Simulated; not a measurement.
# Ca2Se3: a trial structure relaxed, part 4 of 4

Aim: relax Ca2Se3 from this start, tetradymite type (R-3m, No. 166), and see where it ends.

DFT PBE, scalar-relativistic, plane waves, PAW. Earlier steps stand in the parts before.

## 5. A run with other settings

input.yaml

```yaml
crystal:
  lattice:
    - [2.2547137199, 1.3017595731, 7.9237580116]
    - [-2.2547137199, 1.3017595731, 7.9237580116]
    - [0.0, -2.6035191462, 7.9237580115]
  atoms:
    - { symbol: Ca, position: [0.4012739162, 0.4012739162, 0.4012739162] }
    - { symbol: Ca, position: [0.5987260838, 0.5987260838, 0.5987260838] }
    - { symbol: Se, position: [0.0, 0.0, 0.0] }
    - { symbol: Se, position: [0.2137946987, 0.2137946987, 0.2137946987] }
    - { symbol: Se, position: [0.7862053013, 0.7862053013, 0.7862053013] }
basis:
  ecutwfc: 420
kpoints:
  mp_grid: { grid: [12, 12, 12] }
hamiltonian:
  xc: pbe
scf:
  occupations: { method: gaussian, width: 0.1 }
  max_iter: 3
output:
  forces: true
  eigenvalues: true
  stress: true
```

Run with:

```console
$ dft run input.yaml --threads 1 --pin off --max-ram 2560MiB --backend cpu --events-out ev --progress --plain --runs-dir out
```

The program printed:

```text
Warning: RAYON_NUM_THREADS=1 ignored (pool sized by the plan → 1); use --threads N
basis.fft_grid_basis auto: the FFT boxes are laid along the combinations [[1, 0, -1], [0, 1, -1], [0, 0, 1]] of the cell's own vectors, 4.509, 4.509 and 8.341 Å long. The dense box has 32×32×60 points. Along the cell's own vectors, as sized, it would have 60×60×60, 3.52 times as many. Of the 12 symmetry operations that the crystal satisfies within crystal.symmetry.tolerance (time reversal apart; of a slab, those that keep its plane) the dense box along the cell's own vectors carries 12, and the one as laid loses 8 of those. basis.fft_grid_basis: typed keeps the cell's own vectors: state it where this run's energies or levels are differenced outside the engine with another run's, or held beside a run that keeps those vectors.
Engine: dft, aarch64-unknown-linux-gnu
Pseudopotentials: kind: paw
Pseudopotential: Ca, paw, valence charge 10, recommended cutoff 420 eV (normal), Ca.paw
Pseudopotential: Se, paw, valence charge 16, recommended cutoff 420 eV (normal), Se.paw
Functional definition: PBE
  parameter kappa = 0.804
  parameter beta = 0.06672455060314922
  exchange = pbe_x(kappa = kappa, mu = beta*pi^2/3)
  correlation = pbe_c(beta = beta)
Crystal: 5 atoms, lattice volume = 139.542 Å³
Basis set: ecut = 420 eV, 2739 PW (Γ), FFT grids on a1−a3, a2−a3, a3, exchange–correlation on 64×64×120 points (8 copies of the dense FFT grid, shifted against one another)
Bands: 41, of which v1, the nominal top of the filled ones, is band 34 counted from 1 (33 counted from 0)
Symmetry: 12 space group operations
Space group: R-3m (ITA 166), of the structure as read, at distance tolerance 5.2e-5 Å
k-points: 189 of 1728
Non-local potential: Ca, projectors of the file, l = 0: 3, l = 1: 2, l = 2: 2
Non-local potential: Se, projectors of the file, l = 0: 2, l = 1: 2, l = 2: 3, l = 3: 1
PAW form: soft (Blöchl's): semilocal exchange-correlation on the pseudo side does not see the compensation charge
PAW one-centre angular grid: Ca, 110 points (default); XC on 64 Gauss nodes
PAW one-centre angular grid: Se, 590 points (default); XC on 64 Gauss nodes
Initial density: superposition of atomic densities (neutral atoms: chi_scale 0, normalization atom), corrected by the library's trained network
Initial wavefunctions: pseudopotential atomic-orbital guess
Functional: x = pbe(κ = 0.804, μ = 0.2195149727645171), c = pbe(β = 0.06672455060314922)
SCF iter   1: F=—  HF=-20046.815958 eV  |F-HF|=—  |Δ(HF+E_count)|=         —  Δρ=1.16e-3  dr2=3.25e-3  ethr=1.77e-3  ⟨swp⟩=6.1  Hψ=77647  notcnv=0
preconditioner: auto → LDOS  [metal: Δε(μ)=0.001 eV  Ē_g=8.119 eV  σ=0.100 eV  W_gap=0.01  n_scr=30 (ndim 8)  ℏωp=14.7 eV  f_vac=0.023  D(μ)=6.37/eV (n_scr^D=48)  β→1.0]
SCF iter   2: F=—  HF=-20046.816030 eV  |F-HF|=—  |Δ(HF+E_count)|=   7.19e-5  Δρ=6.02e-4  dr2=4.88e-4  ethr=4.78e-6  ⟨swp⟩=4.6  Hψ=43803  notcnv=0
SCF iter   3: F=—  HF=-20046.816070 eV  |F-HF|=—  |Δ(HF+E_count)|=   4.08e-5  Δρ=2.49e-4  dr2=1.39e-4  ethr=7.18e-7  ⟨swp⟩=4.1  Hψ=28317  notcnv=0
Error: did not converge after 3 iterations: dr2 = 1.39e-4 (threshold 1.00e-7), under the density mixer `msr1`, which `scf.mixing.algorithm: auto` chose by the deck's other keys (type `scf.mixing.algorithm: msr1` to keep it); raise `scf.max_iter`, which need not help a stalled SCF, or adjust the mixing (`scf.mixing`) or, under a smearing, its width (`scf.occupations.width`, in either direction: another width is another result); this SCF holds its density and magnetisation to the symmetry operations that it keeps, and cannot end on a state that breaks one of them: if the state sought breaks one, re-run with `crystal.symmetry.detect: false`, without `crystal.symmetry.time_reversal: true`, on a non-collinear deck whose state breaks time reversal, with `crystal.symmetry.time_reversal: false` beside it (there exact exchange or a DFT+U term alone can polarise the run; a magnetic state wants starting moments), where the deck allows it (that run may end on another state, and need not converge either); this run sums exchange and correlation on more points than the dense box has (`basis.xc_grid`), where a deck that converges on the dense box may not converge: try another level (where the key is left out runs that use forces, runs that use the stress, dielectric runs by a finite field, finite-displacement phonons, runs of phonons.displacement_patterns under a GGA or a meta-GGA, phonons by method: dfpt, dielectric runs by the response, runs on support functions, runs on PAW files under a meta-GGA or a hybrid on one, runs at kind: all_electron or under a hybrid on a GGA, runs under a text's formulas of a gradient, and runs on PAW files that evaluate rPW86 or Becke's exchange or LYP's correlation can take a finer level, which can go by the root key accuracy; a number is taken as typed), or, where it is served, `1`, the dense box, on which forces and the stress change with where the atoms sit on the grid; a lower level also moves a field's Born charges, by the response (dielectric, § Limitations, in the input reference) or by a finite field; under a meta-GGA, try another mixer (`scf.mixing.algorithm: anderson` or `broyden`); mind that the stability of the state on which such a run converges can go unchecked at the default of `scf.lower_state_search`; see `basis.xc_grid`, Limitations — the other mixer that `auto` picks from is left to try (`scf.mixing.algorithm: broyden`); it can need more iterations, either can converge an SCF that the other leaves open, and the two can end on different states; the input reference at `scf.mixing.algorithm` says more, and from which start to try it
```

It took 48 s on 1 thread of Arm Neoverse V2, shared host; peak memory 0.85 GiB.

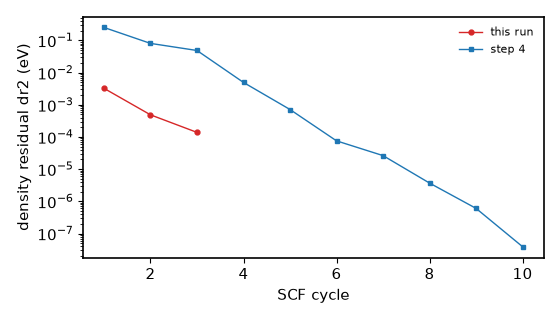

Residual by cycle in both runs.

## 6. What went wrong

No self-consistency after 3 cycles. The density residual dr2 fell from 0.00325 to 1.4e-4 eV (threshold 1.0e-7) and was still falling. Its numbers are not properties of the system.

The suspect setting: scf.max_iter is 3. The run was allowed too few self-consistency cycles to reach its threshold.

The cure: delete scf.max_iter (the default then holds).

## 7. Results

This closing draws on all 4 parts. Changes of volume or cell count from the first structure of part 1.

Formation energies count from the elements, computed with the same settings in runs not shown here.

```
                          quantity                                                                        value
               cell (conventional)  a = 4.509 Å, b = 4.509 Å, c = 23.771 Å, α = 90.00°, β = 90.00°, γ = 120.00°
                       space group                                                               R-3m (No. 166)
                            volume                                                                27.91 Å³/atom
                   gap on the mesh                                                                 none (metal)
formation energy from the elements                                                               -1.168 eV/atom
```

**Reading.** The space group stayed R-3m, and from the first guess the volume went from 27.34 to 27.91 Å³/atom. With -1.17 eV/atom it lies under the elements, which doesn't yet make it stable against other compounds of them. The final runs have no spin polarisation, so no magnetic state was tried and one may lie lower.
